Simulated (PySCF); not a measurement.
NMR shielding calculation of C4H5F4N

C4H5F4N, computed with GIAO PBE0/pcSseg-1 NMR shielding, non-relativistic, gas phase (PySCF 2.14.0).

The geometry comes from this level: GFN2-xTB, MD frame at 425 fs, 600 K. It belongs to a series of runs on one base structure; here: MD frame at 425 fs, 600 K. Figures and captions count atoms from 1; the log counts them from 0 in places.

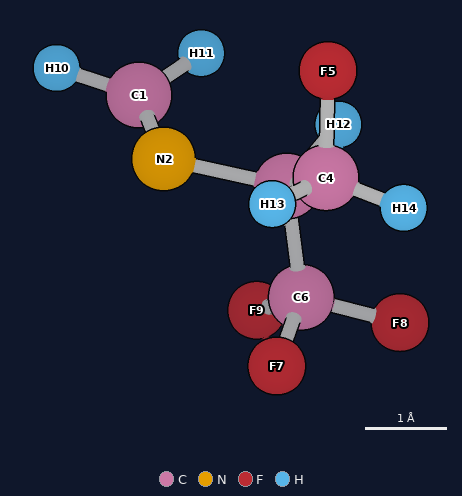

*The input geometry (ball-and-stick view, seen at a tilt; atoms are numbered from 1 in the order of the input).*

Bond lengths as drawn: C–C 1.54 to 1.55 Å, C–F 1.32 to 1.37 Å, C–H 1.06 to 1.13 Å and C–N 1.24 to 1.57 Å.

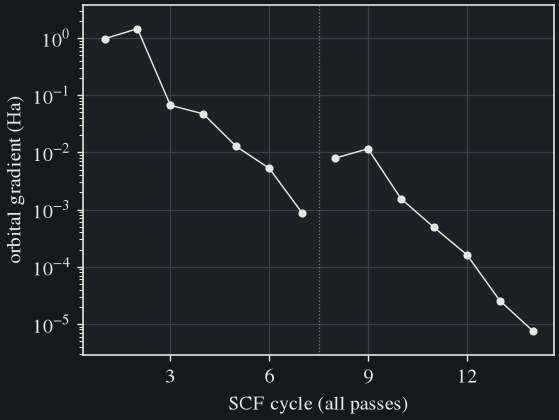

*Convergence of the self-consistent field: orbital gradient against the SCF cycle. The dotted line marks the change from a coarse to the final integration grid.*

The first 7 cycles use a coarse grid, the final grid takes over at cycle 8, and the field converges after 14 cycles in all.

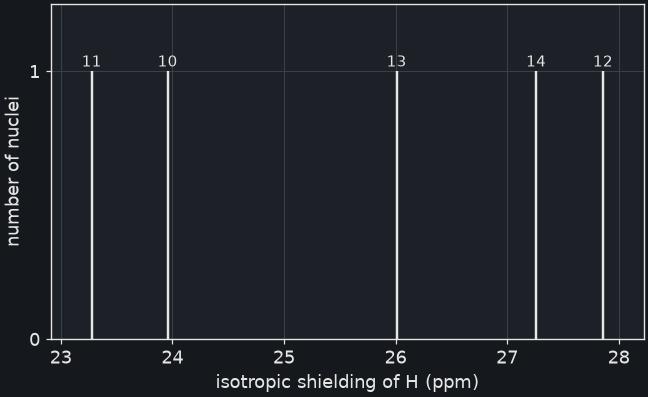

*Isotropic shieldings of the hydrogen nuclei in this fixed geometry, labelled by atom number; shielding grows to the right, so chemical shift grows to the left.*

The least shielded is H11 (23.3 ppm), the most shielded H12 (27.9 ppm).

The input and output of the run follow.

## The input
```
{"job": {"kind": "nmr", "xc": "PBE0", "basis": "pcSseg-1", "pop": false}, "charge": 0, "multiplicity": 1}
C     -1.652000    -1.807300     0.414400
N     -0.568300    -1.557700     0.961400
C      0.089500    -0.269900     0.355300
C      0.566100     0.564800     1.567700
F     -0.544900     1.092300     2.174700
C      1.195600    -0.703800    -0.619800
F      2.211100    -1.017700     0.165500
F      1.658600     0.230300    -1.422100
F      0.843300    -1.552100    -1.566800
H     -2.238100    -2.666900     0.713000
H     -2.150300    -1.092200    -0.307000
H     -0.627600     0.428500    -0.155200
H      0.956800     0.041200     2.427500
H      1.201400     1.380400     1.356300
```

The first line tells a small driver script what to run in PySCF; the rest is the geometry in Å.

Command:
```bash
OMP_NUM_THREADS=1 python <driver script> task.json out
```

## Output
```
coarse grid: 12856 points
cycle   1  E = -608.5864624128  dE =  1.381e+00  |g| = 9.743e-01  |ddm| = 3.228e+00
cycle   2  E = -608.4185161044  dE =  1.679e-01  |g| = 1.458e+00  |ddm| = 1.413e+00
cycle   3  E = -608.7427196964  dE = -3.242e-01  |g| = 6.666e-02  |ddm| = 8.985e-01
cycle   4  E = -608.7431721659  dE = -4.525e-04  |g| = 4.725e-02  |ddm| = 6.973e-02
cycle   5  E = -608.7436033927  dE = -4.312e-04  |g| = 1.270e-02  |ddm| = 3.630e-02
cycle   6  E = -608.7436301823  dE = -2.679e-05  |g| = 5.275e-03  |ddm| = 1.151e-02
cycle   7  E = -608.7436361072  dE = -5.925e-06  |g| = 8.738e-04  |ddm| = 3.930e-03
final grid: 129104 points
cycle   8  E = -608.8209851985  dE = -5.057e-05  |g| = 7.939e-03  |ddm| = 2.529e-02
cycle   9  E = -608.8209727387  dE =  1.246e-05  |g| = 1.158e-02  |ddm| = 1.419e-02
cycle  10  E = -608.8209983163  dE = -2.558e-05  |g| = 1.553e-03  |ddm| = 8.289e-03
cycle  11  E = -608.8209987911  dE = -4.748e-07  |g| = 4.889e-04  |ddm| = 1.170e-03
cycle  12  E = -608.8209988347  dE = -4.358e-08  |g| = 1.624e-04  |ddm| = 3.768e-04
cycle  13  E = -608.8209988393  dE = -4.646e-09  |g| = 2.560e-05  |ddm| = 1.238e-04
cycle  14  E = -608.8209988394  dE = -1.139e-10  |g| = 7.571e-06  |ddm| = 2.497e-05
converged SCF energy = -608.8209988394

GIAO shielding tensors (ppm)
atom      isotropic    diamagn.    paramagn.     s11        s22        s33       span
  0 C       17.399     253.843    -236.444    -84.740     27.072    109.865    194.604
  1 N     -126.762     324.482    -451.243   -434.571   -125.422    179.708    614.280
  2 C       89.348     250.041    -160.693     60.420     94.633    112.990     52.570
  3 C      101.857     237.221    -135.364     69.895     84.339    151.336     81.441
  4 F      423.970     472.420     -48.449    369.068    414.229    488.613    119.546
  5 C       59.903     240.450    -180.547     46.952     60.344     72.413     25.461
  6 F      255.396     472.677    -217.281    178.545    254.249    333.395    154.850
  7 F      254.205     473.886    -219.681    176.008    251.395    335.213    159.205
  8 F      254.652     472.679    -218.027    180.101    255.432    328.421    148.320
  9 H       23.957      27.421      -3.463     23.197     23.257     25.419      2.222
 10 H       23.277      29.828      -6.551     19.878     22.444     27.509      7.631
 11 H       27.859      32.201      -4.342     25.399     28.323     29.856      4.457
 12 H       26.010      28.283      -2.274     21.221     26.504     30.304      9.083
 13 H       27.260      29.076      -1.816     22.976     28.752     30.051      7.075
```

## Key numbers

```tsv
quantity	value
outcome	converged
total energy	−608.820999 hartree
HOMO	−8.29 eV
LUMO	−0.83 eV
dipole moment	1.45 D
isotropic shielding, C	17.4 to 101.9 ppm
isotropic shielding, N	−126.8 ppm
isotropic shielding, F	254.2 to 424.0 ppm
isotropic shielding, H	23.3 to 27.9 ppm
hardware	1 CPU thread, shared host
wall time	57 s
peak memory	0.82 GiB
```

Hardware used: one thread of AMD EPYC. The machine was shared with other jobs.
